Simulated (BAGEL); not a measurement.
# GeN2H6 (SMILES [NH2][GeH2][NH2]) at HF/3-21G (density fitting with qzvpp-jkfit)

Aim: the energy change on altering one bond length of GeN2H6 at HF/3-21G (density fitting with qzvpp-jkfit), from 2 runs. 

Program for the calculation: BAGEL 1.2.2.

### Step 1. Starting point

The species is GeN2H6 (9 atoms), meant as a singlet with charge 0. As SMILES, `[NH2][GeH2][NH2]`. The coordinates come from a PBE0-D4/def2-TZVP relaxation. This is one conformer, not always the lowest.

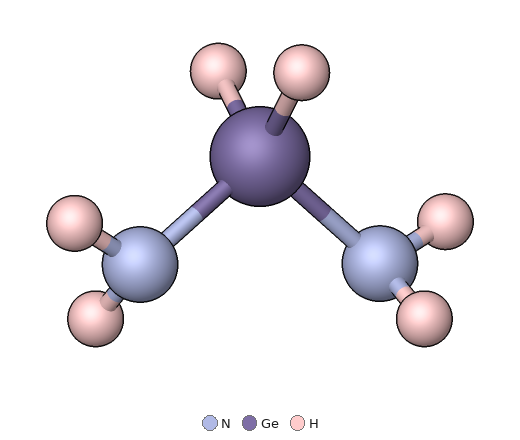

Viewed from a chosen angle; nitrogen light blue, germanium purple, hydrogen pink.

### Step 2. A single-point energy at HF/3-21G (density fitting with qzvpp-jkfit)

Contents of input.json:

```json
{ "bagel" : [

{
  "title" : "molecule",
  "basis" : "3-21g",
  "df_basis" : "qzvpp-jkfit",
  "angstrom" : true,
  "geometry" : [
    { "atom" : "N", "xyz" : [   -1.105800,    0.639500,   -0.846000 ] },
    { "atom" : "Ge", "xyz" : [    0.520900,    0.271500,   -0.087500 ] },
    { "atom" : "N", "xyz" : [    0.178700,   -1.162400,    1.000600 ] },
    { "atom" : "H", "xyz" : [   -1.468700,   -0.096700,   -1.435300 ] },
    { "atom" : "H", "xyz" : [   -1.162400,    1.519600,   -1.337900 ] },
    { "atom" : "H", "xyz" : [    0.949100,    1.586100,    0.605600 ] },
    { "atom" : "H", "xyz" : [    1.642800,   -0.204000,   -1.040000 ] },
    { "atom" : "H", "xyz" : [    0.995600,   -1.630900,    1.365300 ] },
    { "atom" : "H", "xyz" : [   -0.461700,   -0.969200,    1.758000 ] }
  ]
},
{
  "title" : "hf"
},
{
  "title" : "print",
  "file" : "orbitals.molden",
  "orbitals" : true
}

]}
```

The run is started by

```
$ BAGEL_NUM_THREADS=1 BAGEL input.json > input.out
```

The log of the run:

```text
* using 1 threads per process

  ===============================================================
  ===============================================================

  *** Geometry ***

  { "atom" : "N", "xyz" : [     -2.089659,      1.208480,     -1.598708 ] },
  { "atom" : "Ge", "xyz" : [      0.984358,      0.513061,     -0.165351 ] },
  { "atom" : "N", "xyz" : [      0.337694,     -2.196618,      1.890860 ] },
  { "atom" : "H", "xyz" : [     -2.775441,     -0.182737,     -2.712324 ] },
  { "atom" : "H", "xyz" : [     -2.196618,      2.871628,     -2.528265 ] },
  { "atom" : "H", "xyz" : [      1.793539,      2.997295,      1.144418 ] },
  { "atom" : "H", "xyz" : [      3.104442,     -0.385504,     -1.965315 ] },
  { "atom" : "H", "xyz" : [      1.881411,     -3.081954,      2.580043 ] },
  { "atom" : "H", "xyz" : [     -0.872487,     -1.831523,      3.322139 ] },

  Number of auxiliary basis functions:      528

  Since a DF basis is specified, we compute 2- and 3-index integrals:
    o Being stored without compression. Storage requirement is 0.011 GB

  Number of basis functions:       52
  Number of electrons      :       52

    * METHOD: MOLECULE                             0.21

  *** RHF ***

  === Nuclear Repulsion ===
   215.1071607444

      * DIIS with orbital gradients will be used.

  === RHF iteration (3-21g) ===
      0      -2176.97911940          0.02883694           0.05
      1      -2177.09661979          0.01527387           0.04
      2      -2177.14067616          0.00118599           0.04
      3      -2177.14124928          0.00015363           0.04
      4      -2177.14127254          0.00004158           0.04
      5      -2177.14127431          0.00000631           0.04
      6      -2177.14127434          0.00000073           0.04
      7      -2177.14127435          0.00000027           0.04
      8      -2177.14127435          0.00000012           0.04
      9      -2177.14127435          0.00000002           0.04
     10      -2177.14127435          0.00000001           0.04
    * SCF iteration converged.

    * Permanent dipole moment:
           (   -0.374344,    -0.202849,     0.062676) a.u.

    * METHOD: HF                                   0.61

    * METHOD: PRINT                                0.01

  ===============================================================
```

It took 1.1 s on 1 thread of AMD EPYC 7B13 (Zen 3), shared host; peak memory 0.096 GiB.

### Step 3. The distorted shape at the same level

Contents of calc.json:

```json
{ "bagel": [

{
  "title": "molecule",
  "basis": "3-21g",
  "df_basis": "qzvpp-jkfit",
  "angstrom": true,
  "geometry": [
    { "atom": "N", "xyz": [      -0.913705,       0.581547,      -1.073191 ] },
    { "atom": "Ge", "xyz": [       0.712995,       0.213547,      -0.314691 ] },
    { "atom": "N", "xyz": [       0.370795,      -1.220353,       0.773409 ] },
    { "atom": "H", "xyz": [      -1.276605,      -0.154653,      -1.662491 ] },
    { "atom": "H", "xyz": [      -0.970305,       1.461647,      -1.565091 ] },
    { "atom": "H", "xyz": [       1.141195,       1.528147,       0.378409 ] },
    { "atom": "H", "xyz": [       1.834895,      -0.261953,      -1.267191 ] },
    { "atom": "H", "xyz": [       1.187695,      -1.688853,       1.138109 ] },
    { "atom": "H", "xyz": [      -0.461700,      -0.969200,       1.758000 ] }
  ]
},

{ "title": "hf" },

{ "title": "print", "file": "orbitals.molden", "orbitals": true }

]}
```

The run is started by

```
$ BAGEL_NUM_THREADS=1 BAGEL calc.json > calc.out
```

The log of the run:

```text
* using 1 threads per process

  ===============================================================
  ===============================================================

  *** Geometry ***

  { "atom" : "N", "xyz" : [     -1.726652,      1.098965,     -2.028037 ] },
  { "atom" : "Ge", "xyz" : [      1.347365,      0.403545,     -0.594680 ] },
  { "atom" : "N", "xyz" : [      0.700701,     -2.306133,      1.461531 ] },
  { "atom" : "H", "xyz" : [     -2.412434,     -0.292252,     -3.141653 ] },
  { "atom" : "H", "xyz" : [     -1.833611,      2.762113,     -2.957593 ] },
  { "atom" : "H", "xyz" : [      2.156546,      2.887779,      0.715089 ] },
  { "atom" : "H", "xyz" : [      3.467449,     -0.495019,     -2.394644 ] },
  { "atom" : "H", "xyz" : [      2.244418,     -3.191470,      2.150714 ] },
  { "atom" : "H", "xyz" : [     -0.872487,     -1.831523,      3.322139 ] },

  Number of auxiliary basis functions:      528

  Since a DF basis is specified, we compute 2- and 3-index integrals:
    o Being stored without compression. Storage requirement is 0.011 GB

  Number of basis functions:       52
  Number of electrons      :       52

    * METHOD: MOLECULE                             0.21

  *** RHF ***

  === Nuclear Repulsion ===
   213.5440098932

      * DIIS with orbital gradients will be used.

  === RHF iteration (3-21g) ===
      0      -2176.93039174          0.02899720           0.05
      1      -2177.04446028          0.01614853           0.04
      2      -2177.09428459          0.00142049           0.05
      3      -2177.09505707          0.00041700           0.04
      4      -2177.09511440          0.00014341           0.04
      5      -2177.09513036          0.00002798           0.05
      6      -2177.09513116          0.00000904           0.05
      7      -2177.09513125          0.00000237           0.04
      8      -2177.09513125          0.00000050           0.04
      9      -2177.09513125          0.00000018           0.04
     10      -2177.09513125          0.00000008           0.04
     11      -2177.09513125          0.00000001           0.04
     12      -2177.09513125          0.00000000           0.06
    * SCF iteration converged.

    * Permanent dipole moment:
           (   -0.399068,    -0.207899,     0.085158) a.u.

    * METHOD: HF                                   0.74

    * METHOD: PRINT                                0.01

  ===============================================================
```

Wall time 1.2 s (1 thread of AMD EPYC 7B13 (Zen 3), shared host); peak memory 0.094 GiB.

### Step 4. Summary of results

Level: HF/3-21G (density fitting with qzvpp-jkfit).

```
                                                         quantity           value
                                        first shape: total energy  -2177.14127 Eh
                                       first shape: dipole moment          1.09 D
                                         first shape: HOMO energy       -10.27 eV
                                         first shape: LUMO energy         4.71 eV
                                       first shape: HOMO–LUMO gap        14.98 eV
                                    distorted shape: total energy  -2177.09513 Eh
                                   distorted shape: dipole moment          1.16 D
                                     distorted shape: HOMO energy       -10.23 eV
                                     distorted shape: LUMO energy         4.45 eV
                                   distorted shape: HOMO–LUMO gap        14.68 eV
energy change with the N3–H9 bond stretched from 1.010 to 1.314 Å        1.256 eV
```

In words: With the N3–H9 bond stretched from 1.010 to 1.314 Å the energy rises by 1.26 eV (29 kcal/mol). The first shape isn't relaxed at this level, so the change isn't measured from a minimum.
